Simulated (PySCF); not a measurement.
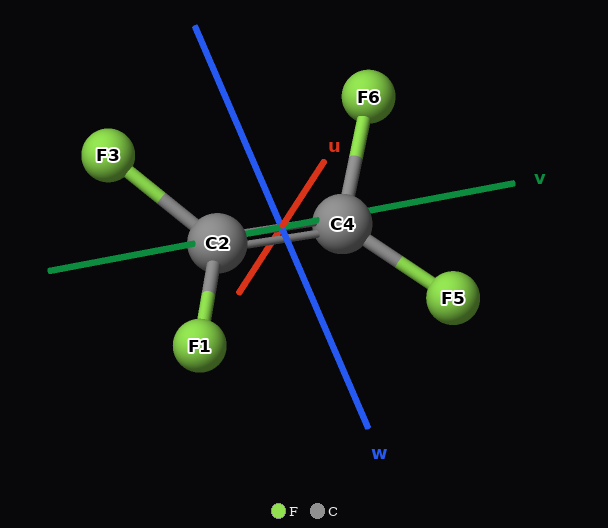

The lines u, v and w are the principal axes of the static dipole polarisability. Geometry: a frame of a GFN2-xTB molecular-dynamics simulation, not a minimum. Computed with PBE0/def2-SVPD (PySCF 2.14.0).

Question: Along which axis is the molecule most polarisable, and along which least?

Answer: Most along v (nearly parallel to the C2–C4 bond), least along u.

Question: Give the three principal values.

Answer: u 20.7, v 37.3, w 28.2 bohr³; mean 28.7, anisotropy 14.4 bohr³.

Time and hardware: the TDDFT PBE0/def2-SVPD run behind this (6 atoms in its input) took 3 s of wall time on one thread of AMD EPYC 9R45, with a peak memory of 0.55 GiB. The host was shared, so the time is rough.
